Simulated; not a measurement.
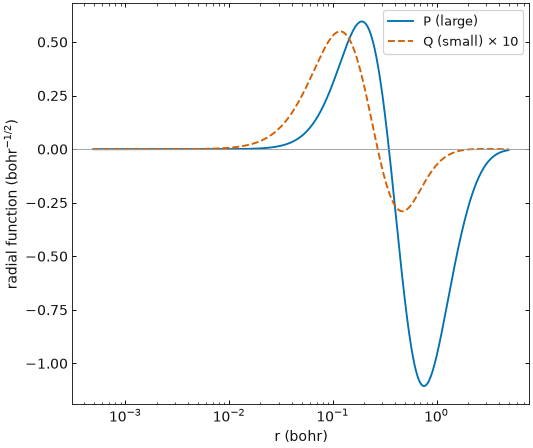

The Lr³⁺ ion; electrons: [Rn] 5f14. Computed with the in-house radial solver: Dirac Kohn-Sham, PBEsol, spin-unpolarised, spherical densities, finite nucleus.

The plot shows the large and small radial components of one occupied spinor.

### Which spinor (n, l, j) is it?

It is 5f5/2. The spinor has κ = 3: the large component has l = 3 and 1 radial node (r = 0.347 bohr), the small one has l = 2. The small component carries 0.064 % of the norm; ⟨r⟩ = 0.969 bohr and the eigenvalue is −38.7 eV. The nodes of P give n − l − 1 and its extent picks the shell; Q has as many nodes as P for κ < 0 and one more for κ > 0.

Timing: the run behind this took 0.22 s of wall time on one thread (processor not recorded).
